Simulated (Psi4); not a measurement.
# Single-point calculation, with input and output: C2H4F2

- system: C2H4F2
- method: TPSS/def2-SVP, RKS (Psi4 1.11)

The geometry comes from this level: PBE0-D4/def2-TZVP.

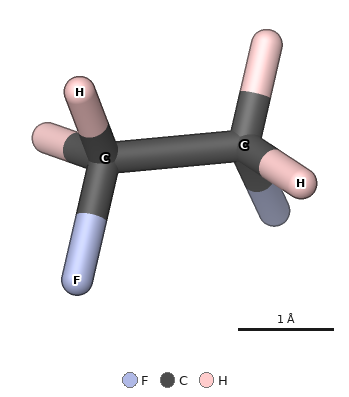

Fig. 1: The input geometry (stick view, seen at a tilt). Bond lengths as drawn: C–C 1.50 Å, C–F 1.38 Å and C–H 1.09 to 1.10 Å.

## The input (run.py)
```python
import psi4

psi4.set_memory(1600000000)
psi4.set_num_threads(1)
psi4.set_output_file('psi4.out', False)

geom = psi4.geometry("""
0 1
F     -1.312370     0.775570     0.874010
C     -0.115750     0.716060     0.193200
C      0.217900    -0.696080    -0.177380
F     -0.618130    -1.153280    -1.172850
H     -0.201180     1.337840    -0.702830
H      0.670250     1.117960     0.841860
H      1.248900    -0.742470    -0.544780
H      0.110390    -1.355610     0.688780
symmetry c1
""")

psi4.set_options(dict(basis='def2-SVP', puream=True, scf_type='cd', dft_radial_points=99, dft_spherical_points=590, cholesky_tolerance=1e-05))

result, w = psi4.energy('tpss', return_wfn=True)
print(f'total energy {result:.8f} hartree = {result * 27.211386:.5f} eV')
```

Hardware: 1 thread of Intel Xeon @ 2.70GHz, 189 GiB of memory available, shared host.

Launch command:
```bash
python run.py
```

## What the program printed
```
Psi4 1.11 release

   => Loading Basis Set <=

    Name: DEF2-SVP
    Role: ORBITAL
    Keyword: BASIS

         ---------------------------------------------------------
                                   SCF
                              RKS Reference
                        1 Threads,   1525 MiB Core
         ---------------------------------------------------------

  ==> Geometry <==

    Molecular point group: c1
    Full point group: C1

    Geometry (in Angstrom), charge = 0, multiplicity = 1:

       Center              X                  Y                   Z               Mass
    ------------   -----------------  -----------------  -----------------  -----------------
         F           -0.803375389456     0.875158009428     0.952800659942    18.998403162730
         C            0.393244610544     0.815648009428     0.271990659942    12.000000000000
         C            0.726894610544    -0.596491990572    -0.098589340058    12.000000000000
         F           -0.109135389456    -1.053691990572    -1.094059340058    18.998403162730
         H            0.307814610544     1.437428009428    -0.624039340058     1.007825032230
         H            1.179244610544     1.217548009428     0.920650659942     1.007825032230
         H            1.757894610544    -0.642881990572    -0.465989340058     1.007825032230
         H            0.619384610544    -1.256021990572     0.767570659942     1.007825032230

  Running in c1 symmetry.

  Rotational constants: A =      0.58655  B =      0.16734  C =      0.14665 [cm^-1]
  Rotational constants: A =  17584.32767  B =   5016.81769  C =   4396.49837 [MHz]
  Nuclear repulsion =  128.134632060919017

  Charge       = 0
  Multiplicity = 1
  Electrons    = 34
  Nalpha       = 17
  Nbeta        = 17

  ==> Algorithm <==

  SCF Algorithm Type is CD.
  DIIS enabled.
  MOM disabled.
  Fractional occupation disabled.
  Guess Type is SAD.
  Energy threshold   = 1.00e-06
  Density threshold  = 1.00e-06
  Integral threshold = 1.00e-12

  ==> Primary Basis <==

  Basis Set: DEF2-SVP
    Blend: DEF2-SVP
    Number of shells: 36
    Number of basis functions: 76
    Number of Cartesian functions: 80
    Spherical Harmonics?: true
    Max angular momentum: 2

  ==> DFT Potential <==

   => LibXC <=

    Version 7.1.2

   => Composite Functional: TPSS <=

    TPSS Meta-GGA XC Functional

    Deriv               =              1
    GGA                 =           TRUE
    Meta                =           TRUE

    Exchange Hybrid     =          FALSE
    MP2 Hybrid          =          FALSE

   => Exchange Functionals <=

    1.0000   XC_MGGA_X_TPSS

   => Correlation Functionals <=

    1.0000   XC_MGGA_C_TPSS

   => LibXC Density Thresholds  <==

    XC_MGGA_C_TPSS:  1.00E-15
    XC_MGGA_X_TPSS:  1.00E-15

   => Molecular Quadrature <=

    Radial Scheme          =       TREUTLER
    Pruning Scheme         =           NONE
    Nuclear Scheme         =       TREUTLER

    Blocking Scheme        =         OCTREE
    BS radius alpha        =              1
    Pruning alpha          =              1
    Radial Points          =             99
    Spherical Points       =            590
    Total Points           =         443315
    Total Blocks           =           3165
    Max Points             =            256
    Max Functions          =             75
    Weights Tolerance      =       1.00E-15

  ==> Integral Setup <==
```

## Standard output
```
RuntimeError:
Fatal Error: Disk algorithm for CD JK not implemented.
```

## What the run reported

| quantity | value |
| --- | --- |
| outcome | refused by the program |

The program refused the input: “Fatal Error: Disk algorithm for CD JK not implemented.”

Time and hardware: the Psi4 run behind this (8 atoms in its input) lasted 2.4 s of wall time on one thread of Intel Xeon at 2.7 GHz. The machine was shared, so the time is rough.
